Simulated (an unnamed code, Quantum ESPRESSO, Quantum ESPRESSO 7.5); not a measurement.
## Complex bands of BeSe, zinc blende type, lattice constant set to 5.335 Å

Aim: how fast states decay in the gap of BeSe, zinc blende type, lattice constant set to 5.335 Å.

Main program and level: Quantum ESPRESSO 7.5; plane-wave DFT, PBE, GBRV ultrasoft pseudopotentials (cross-check by the unnamed code with PAW datasets).

The structure was built from a prototype and need not be the compound's stable phase.

### Step 1. Set-up

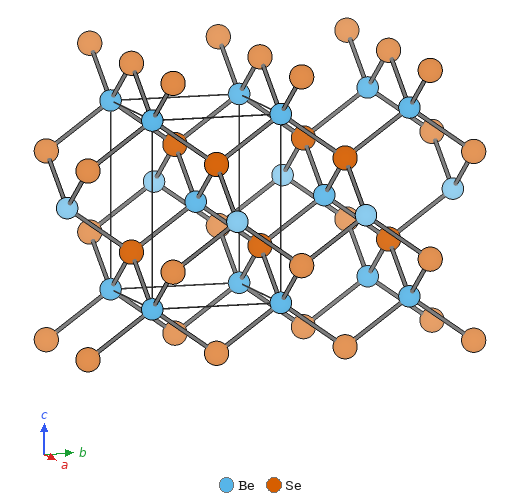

Start, viewed from the side, with the c axis up; beryllium blue, selenium orange. 1×2×1 cells are drawn. Some periodic images of atoms are drawn too.

As a file:

```cif
data_structure
_symmetry_space_group_name_H-M 'F-43m'
_symmetry_Int_Tables_number 216
_cell_length_a 5.3350
_cell_length_b 5.3350
_cell_length_c 5.3350
_cell_angle_alpha 90.000
_cell_angle_beta 90.000
_cell_angle_gamma 90.000
_cell_volume 151.85
loop_
_atom_site_label
_atom_site_type_symbol
_atom_site_symmetry_multiplicity
_atom_site_Wyckoff_symbol
_atom_site_fract_x
_atom_site_fract_y
_atom_site_fract_z
_atom_site_occupancy
Be1 Be 4 a 0.00000 0.00000 0.00000 1
Se1 Se 4 c 0.75000 0.75000 0.25000 1
```

### Step 2. Self-consistent run

pwcond needs a cell whose third axis lies along the current and stands perpendicular to the other two.

The input, scf.in:

```
&control
  prefix = 'scf'
  outdir = './out'
  pseudo_dir = './pseudo'
  calculation = 'scf'
  tprnfor = .true.
/
&system
  ibrav = 0
  nat = 4
  ntyp = 2
  ecutwfc = 40
  ecutrho = 200
  occupations = 'fixed'
  nbnd = 14
/
&electrons
  conv_thr = 1e-09
  mixing_beta = 0.6
  electron_maxstep = 120
/
ATOMIC_SPECIES
  Be  9.0122  be_pbe_v1.4.uspp.F.UPF
  Se  78.9710  se_pbe_v1.uspp.F.UPF
CELL_PARAMETERS angstrom
  3.77241467763023 0.00000000000000 0.00000000000000
  0.00000000000000 3.77241467763023 0.00000000000000
  0.00000000000000 0.00000000000000 5.33500000000000
ATOMIC_POSITIONS crystal
  Be  0.000000000000 0.000000000000 0.000000000000
  Se  0.500000000000 0.000000000000 0.250000000000
  Be  0.500000000000 0.500000000000 0.500000000000
  Se  0.000000000000 0.500000000000 0.750000000000
K_POINTS automatic
  6 6 6 0 0 0
```

The run is started by

```
$ OMP_NUM_THREADS=1 mpirun -n 2 pw.x -nk 2 -in scf.in > scf.out
```

The log of the run:

```text
Program PWSCF v.7.5 starts
[citation notice left out]

     Parallel version (MPI & OpenMP), running on       2 processor cores
     Number of MPI processes:                 2
     Threads/MPI process:                     1

     MPI processes distributed on     1 nodes
[...]
Current dimensions of program PWSCF are:
     Max number of different atomic species (ntypx) = 10
     Max number of k-points (npk) =  40000
     Max angular momentum in pseudopotentials (lmaxx) =  4
     Found identity + ( -0.5000 -0.5000 -0.5000) symmetry
     This is a supercell, fractional translations are disabled
     Message from routine setup:
     using ibrav=0 with symmetry is DISCOURAGED, use correct ibrav instead

     K-points division:     npool     =       2
     Subspace diagonalization in iterative solution of the eigenvalue problem:
     a serial algorithm will be used

     G-vector sticks info
     --------------------
     sticks:   dense  smooth     PW     G-vecs:    dense   smooth      PW
     Sum         805     657    193                24329    17545    2983

     Using Slab Decomposition

     bravais-lattice index     =            0
     lattice parameter (alat)  =       7.1288  a.u.
     unit-cell volume          =     512.3537 (a.u.)^3
     number of atoms/cell      =            4
     number of atomic types    =            2
     number of electrons       =        20.00
     number of Kohn-Sham states=           14
     kinetic-energy cutoff     =      40.0000  Ry
     charge density cutoff     =     200.0000  Ry
     scf convergence threshold =      1.0E-09
     mixing beta               =       0.6000
     number of iterations used =            8  plain     mixing
     Exchange-correlation= SLA  PW   PBE  PBE
                           (   1   4   3   4   0   0   0)

     celldm(1)=   7.128831  celldm(2)=   0.000000  celldm(3)=   0.000000
     celldm(4)=   0.000000  celldm(5)=   0.000000  celldm(6)=   0.000000

     crystal axes: (cart. coord. in units of alat)
               a(1) = (   1.000000   0.000000   0.000000 )
               a(2) = (   0.000000   1.000000   0.000000 )
               a(3) = (   0.000000   0.000000   1.414214 )

     reciprocal axes: (cart. coord. in units 2 pi/alat)
               b(1) = (  1.000000  0.000000  0.000000 )
               b(2) = (  0.000000  1.000000  0.000000 )
               b(3) = (  0.000000  0.000000  0.707107 )

     PseudoPot. # 1 for Be read from file:
     ./pseudo/be_pbe_v1.4.uspp.F.UPF
     Pseudo is Ultrasoft, Zval =  4.0
     Generated by new atomic code, or converted to UPF format
     Using radial grid of  769 points,  6 beta functions with:
                l(1) =   0
                l(2) =   0
                l(3) =   0
                l(4) =   1
                l(5) =   1
                l(6) =   2
     Q(r) pseudized with 10 coefficients,  rinner =    1.000   1.000   1.000
                                                       1.000   1.000

     PseudoPot. # 2 for Se read from file:
     ./pseudo/se_pbe_v1.uspp.F.UPF
     Pseudo is Ultrasoft + core correction, Zval =  6.0
     Generated by new atomic code, or converted to UPF format
     Using radial grid of  877 points,  6 beta functions with:
                l(1) =   0
                l(2) =   0
                l(3) =   1
                l(4) =   1
                l(5) =   2
                l(6) =   2
     Q(r) pseudized with  8 coefficients,  rinner =    1.300   1.300   1.300
                                                       1.300   1.300

     atomic species   valence    mass     pseudopotential
     Be                4.00     9.01220     Be( 1.00)
     Se                6.00    78.97100     Se( 1.00)

      8 Sym. Ops. (no inversion) found

   Cartesian axes

     site n.     atom                  positions (alat units)
         1        Be     tau(   1) = (   0.0000000   0.0000000   0.0000000  )
         2        Se     tau(   2) = (   0.5000000   0.0000000   0.3535534  )
         3        Be     tau(   3) = (   0.5000000   0.5000000   0.7071068  )
         4        Se     tau(   4) = (   0.0000000   0.5000000   1.0606602  )

     number of k points=    40
                       cart. coord. in units 2pi/alat
        k(    1) = (   0.0000000   0.0000000   0.0000000), wk =   0.0092593
        k(    2) = (   0.0000000   0.0000000   0.1178511), wk =   0.0185185
        k(    3) = (   0.0000000   0.0000000   0.2357023), wk =   0.0185185
        k(    4) = (   0.0000000   0.0000000  -0.3535534), wk =   0.0092593
        k(    5) = (   0.0000000   0.1666667   0.0000000), wk =   0.0370370
        k(    6) = (   0.0000000   0.1666667   0.1178511), wk =   0.0740741
        k(    7) = (   0.0000000   0.1666667   0.2357023), wk =   0.0740741
        k(    8) = (   0.0000000   0.1666667  -0.3535534), wk =   0.0370370
        k(    9) = (   0.0000000   0.3333333   0.0000000), wk =   0.0370370
        k(   10) = (   0.0000000   0.3333333   0.1178511), wk =   0.0740741
[...]
k(   40) = (  -0.5000000  -0.5000000  -0.3535534), wk =   0.0092593

     Dense  grid:    24329 G-vectors     FFT dimensions: (  36,  36,  45)

     Smooth grid:    17545 G-vectors     FFT dimensions: (  30,  30,  45)

     Estimated max dynamical RAM per process >      64.50 MB

     Estimated total dynamical RAM >     123.06 MB

     Initial potential from superposition of free atoms

     starting charge      19.9996, renormalised to      20.0000
     Starting wfcs are   18 randomized atomic wfcs

     total cpu time spent up to now is        0.7 secs

     per-process dynamical memory:    31.8 Mb

     Self-consistent Calculation

     iteration #  1     ecut=    40.00 Ry     beta= 0.60
     Davidson diagonalization with overlap
     ethr =  1.00E-02,  avg # of iterations =  2.7

     Threshold (ethr) on eigenvalues was too large:
     Diagonalizing with lowered threshold

     Davidson diagonalization with overlap
     ethr =  2.53E-04,  avg # of iterations =  2.6

     total cpu time spent up to now is        2.3 secs

     total energy              =    -143.91968479 Ry
     estimated scf accuracy    <       0.05262485 Ry

     iteration #  2     ecut=    40.00 Ry     beta= 0.60
[...]
total energy              =    -143.92264369 Ry
     estimated scf accuracy    <       0.00510949 Ry

     iteration #  3     ecut=    40.00 Ry     beta= 0.60
[...]
c_bands:  1 eigenvalues not converged
[...]
total energy              =    -143.92296336 Ry
     estimated scf accuracy    <       0.00021362 Ry

     iteration #  4     ecut=    40.00 Ry     beta= 0.60
[...]
c_bands:  1 eigenvalues not converged
     c_bands:  1 eigenvalues not converged
[...]
total energy              =    -143.92303284 Ry
     estimated scf accuracy    <       0.00000921 Ry

     iteration #  5     ecut=    40.00 Ry     beta= 0.60
[...]
total energy              =    -143.92304657 Ry
     estimated scf accuracy    <       0.00000042 Ry

     iteration #  6     ecut=    40.00 Ry     beta= 0.60
[...]
total energy              =    -143.92304702 Ry
     estimated scf accuracy    <       0.00000003 Ry

     iteration #  7     ecut=    40.00 Ry     beta= 0.60
[...]
total energy              =    -143.92304703 Ry
     estimated scf accuracy    <       0.00000003 Ry

     iteration #  8     ecut=    40.00 Ry     beta= 0.60
[...]
total energy              =    -143.92304704 Ry
     estimated scf accuracy    <          1.3E-09 Ry

     iteration #  9     ecut=    40.00 Ry     beta= 0.60
[...]
End of self-consistent calculation

          k = 0.0000 0.0000 0.0000 (  2173 PWs)   bands (ev):

   -95.5846 -95.5839  -8.9002  -7.4488  -0.2930   1.9541   1.9541   4.2439
     4.2439   4.2439   7.0795   7.8445   8.4864   9.2571

          k = 0.0000 0.0000 0.1179 (  2172 PWs)   bands (ev):

   -95.5844 -95.5841  -8.8230  -7.5753  -0.0543   2.0592   2.0592   3.6926
     3.9956   3.9956   7.2278   8.3714   8.6449   9.1781

          k = 0.0000 0.0000 0.2357 (  2172 PWs)   bands (ev):

   -95.5844 -95.5841  -8.6013  -7.8911   0.5973   2.3668   2.3668   2.6216
     3.4404   3.4404   7.6075   8.5224   9.1270   9.6567

          k = 0.0000 0.0000-0.3536 (  2188 PWs)   bands (ev):

   -95.5845 -95.5842  -8.2688  -8.2688   1.5313   1.5314   2.8489   2.8489
     2.8489   2.8489   8.0818   8.0818   9.7573   9.7573

          k = 0.0000 0.1667 0.0000 (  2193 PWs)   bands (ev):

   -95.5846 -95.5841  -8.7482  -7.4454  -0.1146   1.2419   2.1292   3.0147
     3.7497   4.1575   7.7059   8.5280   9.4567   9.5823

          k = 0.0000 0.1667 0.1179 (  2192 PWs)   bands (ev):

   -95.5845 -95.5842  -8.6761  -7.5532  -0.0167   1.4794   2.2276   2.4265
     3.9556   3.9556   7.8451   8.4023   9.7404   9.7406

[...]
highest occupied, lowest unoccupied level (ev):     4.2439    7.0794

!    total energy              =    -143.92304704 Ry
     estimated scf accuracy    <          1.1E-10 Ry

     The total energy is the sum of the following terms:
     one-electron contribution =     -35.68053382 Ry
     hartree contribution      =      16.13028965 Ry
     xc contribution           =     -69.44038867 Ry
     ewald contribution        =     -54.93241419 Ry

     convergence has been achieved in   9 iterations

     Forces acting on atoms (cartesian axes, Ry/au):

     atom    1 type  1   force =     0.00000000    0.00000000    0.00000000
     atom    2 type  2   force =     0.00000000    0.00000000    0.00003651
     atom    3 type  1   force =     0.00000000    0.00000000    0.00000000
     atom    4 type  2   force =     0.00000000    0.00000000   -0.00003651

     Total force =     0.000052     Total SCF correction =     0.000000

[...]
=------------------------------------------------------------------------------=
   JOB DONE.
=------------------------------------------------------------------------------=
```

Run time: 12 s. Hardware: 2 MPI ranks of Arm Neoverse V2, shared host; peak memory 0.2 GiB; 23 s of CPU time.

Read from the output:

- free energy: -1958.1728 eV
- valence top, on the run's zero: 4.244 eV
- conduction bottom, on the run's zero: 7.079 eV
- gap by band count: 2.835 eV

The run needed 9 iterations to bring the estimated error under 1e-09 Ry.

(Continued in part 2 of 3.)

[Logs are printed without paths, hosts, clocks, repeated set-up lines and the standing remarks that a program may print on its own settings, such as how far it seeks lower states.]

[Hosts, paths, dates, database ids (printed as entryN), source tags and the programs' standing remarks are cut or masked in the printed files.]

[Maps of the electrostatic potential energy from the unnamed code leave out the sawtooth potential of an applied field or a dipole correction, so their vacuum need not be flat; planar profiles and work functions include it.]
